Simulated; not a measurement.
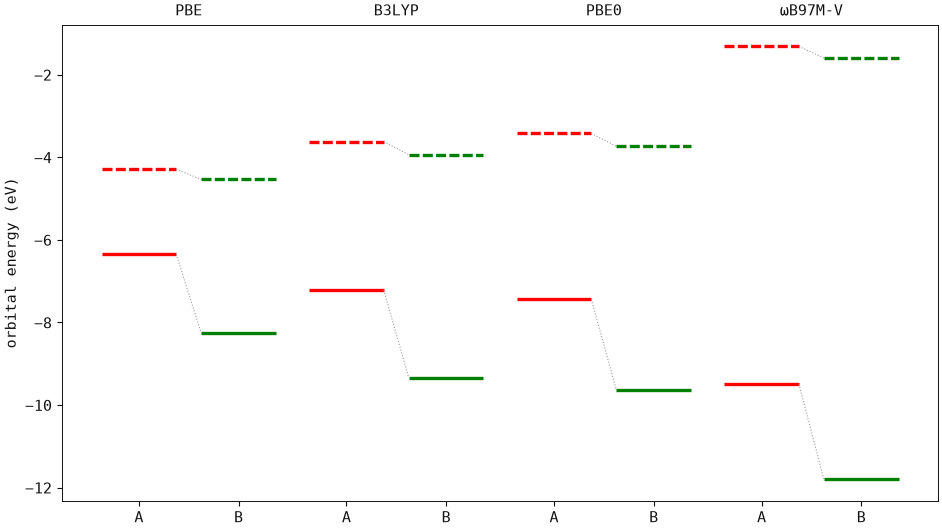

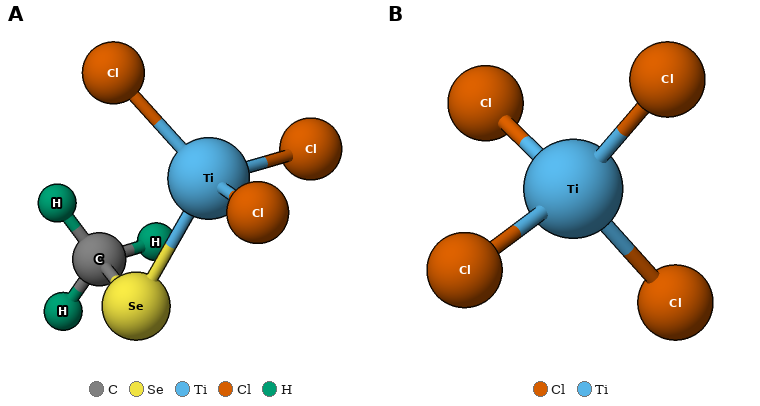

One change: A, CH₃Cl₃SeTi (SMILES C[Se][Ti]([Cl])([Cl])[Cl]), becomes B, TiCl₄ (SMILES [Cl][Ti]([Cl])([Cl])[Cl]). CH₃Se (bound through Se) on Ti is replaced by Cl. HOMO (solid) and LUMO (dashed) computed in def2-TZVPP at PBE0-D4/def2-TZVP geometries, both minima by their frequencies, gas phase.

> What does the change do to HOMO and LUMO?

PBE: the HOMO falls by 1.91 eV, the LUMO falls by 0.25 eV, and the separation goes from 2.06 to 3.72 eV. B3LYP: the HOMO falls by 2.12 eV, the LUMO falls by 0.32 eV, and the separation goes from 3.60 to 5.40 eV. PBE0: the HOMO falls by 2.19 eV, the LUMO falls by 0.31 eV, and the separation goes from 4.02 to 5.90 eV. ωB97M-V: the HOMO falls by 2.30 eV, the LUMO falls by 0.28 eV, and the separation goes from 8.18 to 10.21 eV.

> Do the functionals agree on the effect?

They agree on the direction for both levels; the HOMO shift lies between −2.30 and −1.91 eV and the LUMO shift between −0.32 and −0.25 eV, while the separations themselves differ by up to 6.5 eV between functionals.
